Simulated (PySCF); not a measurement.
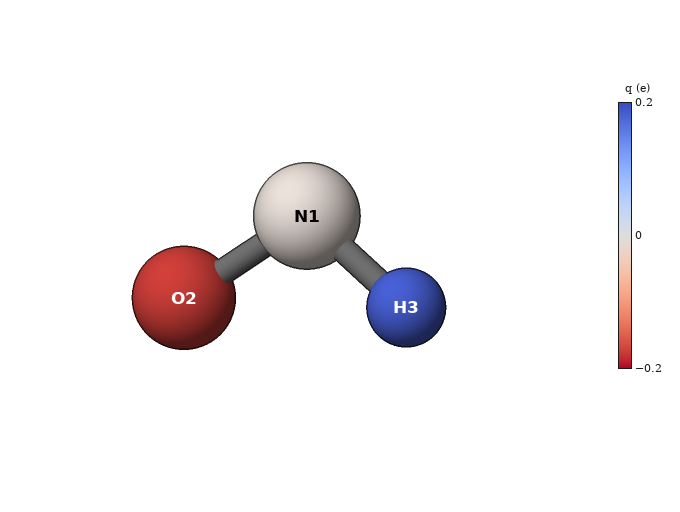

Atoms are coloured by their Mulliken charges. The geometry was computed by an optimisation with B3LYP/def2-TZVP. Properties computed with RKS-based B3LYP, N def2-TZVP, O def2-TZVP, H def2-TZVP; non-relativistic; density fitting (PySCF 2.14.0).

Give the Mulliken charges atom by atom.

```csv
atom,value (e)
N1,−0.01
O2,−0.17
H3,0.18
```

Mulliken values depend strongly on the basis set and can even reverse the polarity of a bond.

Time and hardware: the PySCF run behind this (3 atoms in its input) took 11 s of wall time on 2 threads of Arm Neoverse V1. The host was shared with other jobs.
